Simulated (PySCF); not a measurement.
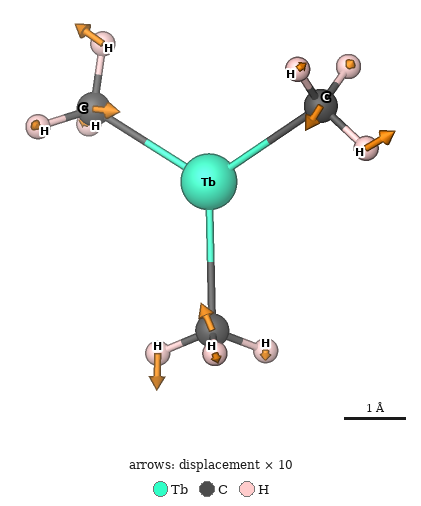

This is a relaxation of C3H9Tb. The starting structure is drawn; orange arrows show the displacements, 10 times their true length. The two geometries are superimposed by the best rigid fit.

A ball-and-stick model, seen at a tilt.

The calculation used PySCF 2.14.0, RKS PBE, Tb lcecp-1-SVP with ECP54, C def2-SVP, H def2-SVP; non-relativistic Hamiltonian with scalar-relativistic core potentials; density fitting.

Input file:
```
mol = gto.M(atom='''
Tb    -0.00000    -0.00000     0.00000
C      2.45098    -0.00000     0.00000
H      2.81428     0.51384    -0.89000
H      2.81428     0.51384     0.89000
H      2.81430    -1.02766     0.00000
C     -1.22549     2.12261     0.00000
H     -1.85214     2.18032    -0.89000
H     -1.85214     2.18032     0.89000
H     -0.51717     2.95108     0.00000
C     -1.22549    -2.12261     0.00000
H     -0.96214    -2.69416    -0.89000
H     -0.96214    -2.69416     0.89000
H     -2.29713    -1.92342     0.00000''',
    basis={'Tb': 'lcecp-1-SVP', 'C': 'def2-SVP', 'H': 'def2-SVP'},
    ecp={'Tb': 'lcecp-1-SVP'},
    charge=0, spin=0)
mf = dft.RKS(mol, xc='PBE')
mf.grids.atom_grid = (50, 194)  # f atoms: at least (60, 302), unpruned
mf = mf.density_fit()  # Tb AutoAux, C def2-universal-JKFIT, H def2-universal-JKFIT
mf.conv_tol = 1e-08; mf.max_cycle = 55
mf.kernel(dm0)
# quasi-Newton relaxation in Cartesian coordinates to a largest gradient under 0.00045 Eh/bohr, steps kept in the point group
```

Launched with:
```bash
OMP_NUM_THREADS=2 python run.py
```

Question: Describe the change and its energy.

Answer: The largest moves after the best rigid fit, 0.063 Å, are those of H5, H9 and H13. By element the largest moves are H 0.063 Å, C 0.051 Å. Tb stays in place. Among the contacts that change: Tb1–C10 2.451 → 2.404 Å, C10–H11 1.090 → 1.118 Å. Bond angles that change, for instance: Tb1–C10–H13 109.5° → 115.6°, H11–C10–H12 109.5° → 104.3°, H11–C10–H13 109.5° → 105.8°. After 10 geometry steps the energy has fallen by 0.190 eV. Largest force component: 1.7 eV/Å at the start, 0.0067 eV/Å at the end.

The PySCF run behind this (13 atoms in its input) took 57 s on 2 threads of Arm Neoverse V2. The host was shared, so the time is rough.
